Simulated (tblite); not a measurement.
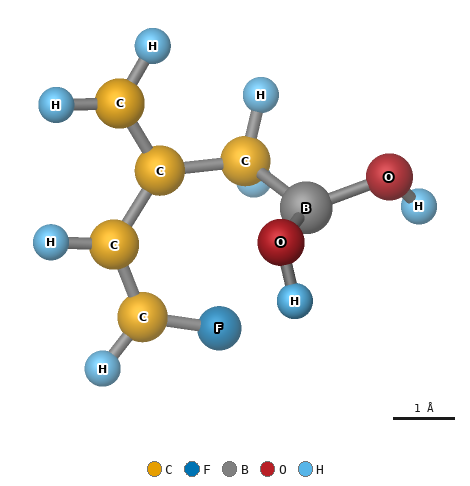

*The starting structure (ball-and-stick view, seen on its broad side).*

## Geometry relaxation of C$_{5}$H$_{8}$BFO$_{2}$ (part 1 of 3)

C$_{5}$H$_{8}$BFO$_{2}$, computed with GFN2-xTB geometry optimisation, gas phase (tblite 0.8.0).

It belongs to a series of runs on one base structure; here: constitutional isomer.

Input
```
{"job": {"kind": "relax", "xc": "GFN2-xTB", "basis": "xTB"}, "charge": 0, "multiplicity": 1}
C      1.528000    -1.602900     0.588600
C      0.867400    -0.555200     0.070900
C      1.572700     0.706400     0.094300
C      1.096800     1.855700    -0.378400
F     -0.126400     1.947800    -0.916100
C     -0.489500    -0.811100    -0.447800
B     -1.633400    -0.006100     0.268200
O     -2.983200    -0.582100     0.134700
O     -1.401800     0.700500     1.550000
H      2.531600    -1.503400     1.005200
H      1.018000    -2.580400     0.594400
H      2.573500     0.744800     0.523000
H      1.713600     2.744600    -0.293700
H     -0.709500    -1.912900    -0.347300
H     -0.506300    -0.608600    -1.550800
H     -3.398100    -0.181400    -0.683700
H     -1.660400     1.656300     1.403600
```

The first line tells a small driver script what to run in tblite; the rest is the geometry in Å.

Hardware: 1 CPU thread, shared host.

Command:
```bash
OMP_NUM_THREADS=1 python <driver script> task.json out
```

Output
```
step      E/eV     max force
  0    -785.07059    3.868
  1    -785.60144    2.004
  2    -785.81796    1.228
  3    -785.88978    1.002
  4    -785.99717    0.785
  5    -786.08454    1.344
  6    -786.18704    1.860
  7    -786.30767    1.452
  8    -786.45098    0.832
  9    -786.50696    0.845
 10    -786.57063    0.879
 11    -786.61827    0.728
 12    -786.66407    0.599
 13    -786.69006    0.458
 14    -786.71509    0.394
 15    -786.72991    0.374
 16    -786.74289    0.327
 17    -786.75044    0.226
 18    -786.75746    0.211
 19    -786.76243    0.190
 20    -786.76882    0.184
 21    -786.77324    0.140
 22    -786.77602    0.114
 23    -786.77771    0.098
 24    -786.77958    0.106
 25    -786.78164    0.094
 26    -786.78354    0.105
 27    -786.78511    0.101
 28    -786.78669    0.105
 29    -786.78836    0.110
 30    -786.78975    0.086
 31    -786.79060    0.069
 32    -786.79121    0.062
 33    -786.79195    0.065
 34    -786.79288    0.072
 35    -786.79376    0.080
 36    -786.79442    0.087
 37    -786.79504    0.077
 38    -786.79578    0.092
 39    -786.79653    0.084
 40    -786.79712    0.057
 41    -786.79755    0.055
 42    -786.79799    0.067
 43    -786.79849    0.061
 44    -786.79891    0.047
 45    -786.79917    0.048
 46    -786.79941    0.055
 47    -786.79980    0.063
 48    -786.80041    0.067
 49    -786.80116    0.075
 50    -786.80174    0.055
 51    -786.80207    0.038
 52    -786.80229    0.034
 53    -786.80248    0.036
 54    -786.80262    0.034
 55    -786.80272    0.027
 56    -786.80281    0.022
 57    -786.80294    0.026
 58    -786.80307    0.028
 59    -786.80321    0.030
 60    -786.80336    0.030
 61    -786.80353    0.038
 62    -786.80370    0.027
 63    -786.80383    0.030
 64    -786.80392    0.030
 65    -786.80400    0.023
 66    -786.80410    0.028
 67    -786.80421    0.029
 68    -786.80429    0.022
 69    -786.80437    0.023
 70    -786.80446    0.024
 71    -786.80459    0.029
 72    -786.80475    0.036
 73    -786.80489    0.034
 74    -786.80504    0.032
 75    -786.80520    0.036
 76    -786.80536    0.042
 77    -786.80550    0.031
 78    -786.80561    0.027
 79    -786.80573    0.030
 80    -786.80590    0.038
 81    -786.80612    0.035
 82    -786.80633    0.035
 83    -786.80649    0.033
 84    -786.80662    0.026
 85    -786.80672    0.025
 86    -786.80681    0.020
 87    -786.80689    0.019
 88    -786.80697    0.021
 89    -786.80705    0.020
 90    -786.80713    0.041
 91    -786.80720    0.018
 92    -786.80730    0.025
 93    -786.80751    0.036
 94    -786.80775    0.056
 95    -786.80795    0.046
 96    -786.80809    0.036
 97    -786.80817    0.023
 98    -786.80824    0.023
 99    -786.80834    0.034
100    -786.80850    0.052
101    -786.80877    0.061
102    -786.80915    0.066
103    -786.80957    0.046
104    -786.80994    0.036
105    -786.81003    0.101
106    -786.81031    0.054
107    -786.81044    0.023
108    -786.81065    0.019
109    -786.81071    0.023
110    -786.81080    0.029
111    -786.81094    0.034
112    -786.81112    0.030
113    -786.81128    0.036
114    -786.81138    0.026
115    -786.81146    0.023
116    -786.81152    0.027
117    -786.81159    0.023
118    -786.81166    0.037
119    -786.81174    0.021
120    -786.81182    0.019
121    -786.81187    0.022
122    -786.81196    0.023
123    -786.81206    0.024
124    -786.81214    0.045
125    -786.81206    0.086
126    -786.81231    0.032
127    -786.81241    0.033
128    -786.81261    0.054
129    -786.81284    0.063
130    -786.81303    0.048
131    -786.81273    0.185
132    -786.81361    0.045
133    -786.81410    0.034
134    -786.80971    0.470
135    -786.81471    0.048
136    -786.81509    0.036
137    -786.81492    0.343
138    -786.81639    0.038
139    -786.81715    0.057
140    -786.81549    0.424
141    -786.81831    0.077
142    -786.81903    0.078
143    -786.81836    0.418
144    -786.82078    0.112
145    -786.82174    0.099
146    -786.82171    0.392
147    -786.82431    0.130
148    -786.82555    0.091
149    -786.82606    0.357
150    -786.82875    0.088
151    -786.82995    0.087
152    -786.82985    0.354
153    -786.83196    0.076
154    -786.83219    0.095
155    -786.83351    0.130
156    -786.83408    0.129
157    -786.83481    0.104
158    -786.83574    0.086
159    -786.83609    0.102
160    -786.83630    0.076
161    -786.83661    0.064
162    -786.83688    0.084
163    -786.83713    0.043
164    -786.83724    0.026
165    -786.83744    0.025
166    -786.83760    0.028
167    -786.83772    0.025
168    -786.83782    0.023
169    -786.83793    0.022
170    -786.83801    0.022
171    -786.83808    0.033
172    -786.83815    0.037
173    -786.83823    0.042
174    -786.83837    0.043
175    -786.83857    0.040
176    -786.83889    0.041
177    -786.83931    0.043
178    -786.83978    0.051
179    -786.84027    0.057
180    -786.84082    0.067
181    -786.84129    0.088
182    -786.84212    0.065
183    -786.84301    0.054
184    -786.84371    0.070
185    -786.84423    0.061
186    -786.84484    0.091
187    -786.84535    0.076
188    -786.84572    0.060
189    -786.84604    0.044
190    -786.84647    0.045
191    -786.84682    0.058
192    -786.84717    0.052
193    -786.84745    0.032
194    -786.84761    0.023
195    -786.84773    0.025
196    -786.84781    0.027
197    -786.84789    0.028
198    -786.84797    0.030
199    -786.84804    0.018
200    -786.84809    0.020
201    -786.84813    0.016
202    -786.84817    0.021
203    -786.84821    0.015
204    -786.84823    0.013
205    -786.84824    0.009
```

Trajectory as extended XYZ (Å, eV, eV/Å), 28 of the 206 frames kept, from step=0 to step=205
```
17
Properties=species:S:1:pos:R:3:forces:R:3 step=0 energy=-785.07059
C     1.5280   -1.6029    0.5886   -0.1470  -0.4650   0.0620
C     0.8674   -0.5552    0.0709    1.4090  -1.0800   0.7630
C     1.5727    0.7064    0.0943   -0.3470   0.3590  -0.2740
C     1.0968    1.8557   -0.3784    0.8250  -0.3170   0.5310
F    -0.1264    1.9478   -0.9161   -0.0940   0.5750  -0.2110
C    -0.4895   -0.8111   -0.4478   -0.3050  -0.1140  -1.3720
B    -1.6334   -0.0061    0.2682   -1.9110  -1.0520   3.1940
O    -2.9832   -0.5821    0.1347    1.0860   2.5860  -1.6830
O    -1.4018    0.7005    1.5500   -0.5450   0.9530  -3.1150
H     2.5316   -1.5034    1.0052   -0.5120  -0.2480  -0.1530
H     1.0180   -2.5804    0.5944    0.7360   0.5670   0.1870
H     2.5735    0.7448    0.5230   -0.3780  -0.2090  -0.1260
H     1.7136    2.7446   -0.2937   -0.6600   0.2530  -0.3710
H    -0.7095   -1.9129   -0.3473    0.0770   1.0850  -0.0820
H    -0.5063   -0.6086   -1.5508   -0.0330  -0.1150   0.6620
H    -3.3981   -0.1814   -0.6837    0.5410  -1.0460   1.3970
H    -1.6604    1.6563    1.4036    0.2580  -1.7310   0.5900
17
Properties=species:S:1:pos:R:3:forces:R:3 step=8 energy=-786.45098
C     1.5700   -1.6718    0.6227   -0.1500   0.4130  -0.1400
C     0.9110   -0.6253    0.0945   -0.2820  -0.3790   0.0150
C     1.5474    0.6880    0.0719   -0.4570   0.4150  -0.2160
C     1.0899    1.8694   -0.3704    0.0750  -0.7610   0.0970
F    -0.1051    2.0788   -0.9538   -0.1980  -0.2910  -0.0680
C    -0.4852   -0.8418   -0.4483   -0.3020   0.1510   0.5170
B    -1.6755   -0.0776    0.3811    0.3490   0.2370  -0.3470
O    -3.0313   -0.2115    0.1477    0.5830   0.5920   0.0410
O    -1.2148    0.7938    1.3080   -0.3510  -0.1040  -0.2390
H     2.5563   -1.5835    1.0449    0.0320   0.0790  -0.0180
H     1.1375   -2.6588    0.6625   -0.0170   0.1070  -0.0270
H     2.5315    0.6887    0.5117    0.1090   0.1680  -0.0070
H     1.6053    2.8123   -0.3561    0.4030   0.0130   0.1970
H    -0.6958   -1.9063   -0.4128    0.0300  -0.1940  -0.2120
H    -0.5479   -0.5115   -1.4805    0.0760   0.0330  -0.1790
H    -3.3826   -0.3326   -0.7350    0.3250  -0.3600   0.2180
H    -1.8176    1.5015    1.5270   -0.2230  -0.1190   0.3670
17
Properties=species:S:1:pos:R:3:forces:R:3 step=15 energy=-786.72991
C     1.5640   -1.6602    0.6282   -0.0770   0.1030  -0.0580
C     0.8762   -0.6403    0.1052    0.1210  -0.3480  -0.0620
C     1.4994    0.6668    0.0716    0.0550   0.0200  -0.0200
C     1.0645    1.8291   -0.3912   -0.0890  -0.0620  -0.0070
F    -0.1219    2.0274   -0.9826   -0.1090   0.0790  -0.1490
C    -0.4997   -0.8497   -0.4486   -0.1890   0.2390   0.1740
B    -1.6144    0.0103    0.3425   -0.0220   0.2230   0.0960
O    -2.9482    0.0214    0.0767   -0.0680  -0.2230  -0.2800
O    -1.2121    0.8638    1.3050   -0.0030  -0.0630   0.2010
H     2.5538   -1.5457    1.0286    0.0780   0.0680   0.0510
H     1.1530   -2.6497    0.6711   -0.0650  -0.1350   0.0160
H     2.4895    0.7117    0.4858    0.2310  -0.0730   0.1820
H     1.6400    2.7377   -0.3245   -0.0220   0.1370  -0.0800
H    -0.7146   -1.9180   -0.4786   -0.0950   0.0180   0.1010
H    -0.5318   -0.4990   -1.4754    0.0790   0.0860  -0.2850
H    -3.2799   -0.4933   -0.6603    0.1060   0.0050   0.1340
H    -1.9246    1.3997    1.6616    0.0700  -0.0770  -0.0140
17
Properties=species:S:1:pos:R:3:forces:R:3 step=23 energy=-786.77771
C     1.5565   -1.6718    0.6202   -0.0030   0.0190   0.0230
C     0.8847   -0.6510    0.0846   -0.0310  -0.0190  -0.0010
C     1.5158    0.6582    0.0618   -0.0190   0.0270   0.0240
C     1.0610    1.8145   -0.4043    0.0170   0.0030  -0.0390
F    -0.1184    2.0072   -1.0209   -0.0230  -0.0790  -0.0530
C    -0.5021   -0.8025   -0.4611   -0.0730   0.0310   0.0360
B    -1.6052    0.0642    0.3367    0.0030  -0.0280   0.0760
O    -2.9328    0.0321    0.0400    0.0110  -0.0590  -0.0100
O    -1.2263    0.8445    1.3652    0.0460   0.0660  -0.0060
H     2.5422   -1.5344    1.0295    0.0420  -0.0370   0.0110
H     1.1515   -2.6666    0.6826   -0.0470   0.0160  -0.0280
H     2.4945    0.6981    0.5172    0.0390   0.0310   0.0020
H     1.6108    2.7416   -0.3494    0.0500   0.0460   0.0090
H    -0.7775   -1.8595   -0.4463    0.0050   0.0050  -0.0170
H    -0.5090   -0.4842   -1.5066   -0.0110   0.0080  -0.0090
H    -3.2150   -0.5562   -0.6561    0.0120   0.0190  -0.0800
H    -1.9376    1.3778    1.7219   -0.0150  -0.0480   0.0610
17
Properties=species:S:1:pos:R:3:forces:R:3 step=30 energy=-786.78975
C     1.5480   -1.6693    0.6236   -0.0090   0.0080  -0.0340
C     0.8863   -0.6412    0.0873    0.0420  -0.0250   0.0440
C     1.5253    0.6662    0.0680   -0.0190   0.0150  -0.0290
C     1.0695    1.8115   -0.4256    0.0100  -0.0250  -0.0070
F    -0.1033    1.9662   -1.0675    0.0260   0.0050  -0.0210
C    -0.5053   -0.7818   -0.4530    0.0510   0.0010   0.0350
B    -1.6058    0.0698    0.3541   -0.0150   0.0200   0.0160
O    -2.9291   -0.0039    0.0441   -0.0450   0.0030  -0.0320
O    -1.2309    0.8565    1.3786   -0.0380  -0.0120   0.0430
H     2.5408   -1.5558    1.0289   -0.0520  -0.0140  -0.0140
H     1.1229   -2.6574    0.6709   -0.0040   0.0160   0.0080
H     2.5030    0.7111    0.5293   -0.0480   0.0190   0.0040
H     1.6021    2.7502   -0.3698    0.0120  -0.0040  -0.0240
H    -0.7961   -1.8337   -0.4397    0.0560  -0.0650   0.0070
H    -0.5171   -0.4692   -1.4987    0.0040   0.0500  -0.0380
H    -3.1702   -0.5539   -0.7006    0.0310   0.0480   0.0590
H    -1.9470    1.3469    1.7852   -0.0020  -0.0410  -0.0170
17
Properties=species:S:1:pos:R:3:forces:R:3 step=38 energy=-786.79578
C     1.5400   -1.6733    0.6196    0.0050   0.0380   0.0120
C     0.8897   -0.6341    0.0909    0.0380  -0.0180   0.0550
C     1.5261    0.6730    0.0667   -0.0030   0.0240  -0.0060
C     1.0762    1.8089   -0.4538    0.0150  -0.0230   0.0030
F    -0.0841    1.9528   -1.1203    0.0180  -0.0080  -0.0070
C    -0.5013   -0.7702   -0.4452    0.0470  -0.0130   0.0400
B    -1.6071    0.0646    0.3747    0.0100   0.0380  -0.0170
O    -2.9264   -0.0003    0.0457   -0.0140   0.0050   0.0070
O    -1.2463    0.8387    1.4142   -0.0020  -0.0490   0.0170
H     2.5326   -1.5758    1.0275   -0.0220  -0.0070  -0.0120
H     1.0970   -2.6545    0.6672    0.0270   0.0440  -0.0060
H     2.4914    0.7315    0.5496   -0.0050   0.0050   0.0030
H     1.6068    2.7487   -0.4044    0.0180   0.0090  -0.0150
H    -0.7670   -1.8281   -0.4399   -0.0660  -0.0530  -0.0360
H    -0.5154   -0.4417   -1.4861   -0.0260   0.0130  -0.0340
H    -3.1449   -0.5384   -0.7124   -0.0330   0.0080   0.0000
H    -1.9742    1.3104    1.8211   -0.0060  -0.0130  -0.0040
17
Properties=species:S:1:pos:R:3:forces:R:3 step=46 energy=-786.79941
C     1.5420   -1.6668    0.6274   -0.0150   0.0110  -0.0150
C     0.8916   -0.6274    0.1006    0.0080  -0.0050   0.0070
C     1.5275    0.6812    0.0715   -0.0100   0.0100  -0.0070
C     1.0902    1.8082   -0.4778    0.0020  -0.0100  -0.0110
F    -0.0586    1.9416   -1.1663   -0.0070  -0.0130  -0.0040
C    -0.4998   -0.7672   -0.4401    0.0180   0.0080   0.0160
B    -1.6096    0.0552    0.3864   -0.0010   0.0200  -0.0090
O    -2.9266    0.0118    0.0448   -0.0130  -0.0080   0.0170
O    -1.2592    0.8002    1.4505    0.0080  -0.0130  -0.0090
H     2.5374   -1.5844    1.0320   -0.0420   0.0350  -0.0080
H     1.0904   -2.6436    0.6644    0.0340  -0.0070   0.0170
H     2.4842    0.7496    0.5706   -0.0110  -0.0180  -0.0010
H     1.6211    2.7488   -0.4444    0.0260  -0.0070   0.0120
H    -0.7719   -1.8250   -0.4570    0.0120  -0.0120   0.0070
H    -0.5192   -0.4224   -1.4765    0.0080   0.0070  -0.0130
H    -3.1516   -0.5171   -0.7175   -0.0210   0.0110  -0.0230
H    -1.9948    1.2691    1.8465    0.0040  -0.0080   0.0260
```

Run time: the GFN2-xTB geometry optimisation behind this (17 atoms in its input) took 1.4 s of wall time on one thread of Arm Neoverse V1, with a peak memory of 0.18 GiB. The machine was shared with other jobs, which can slow a run.
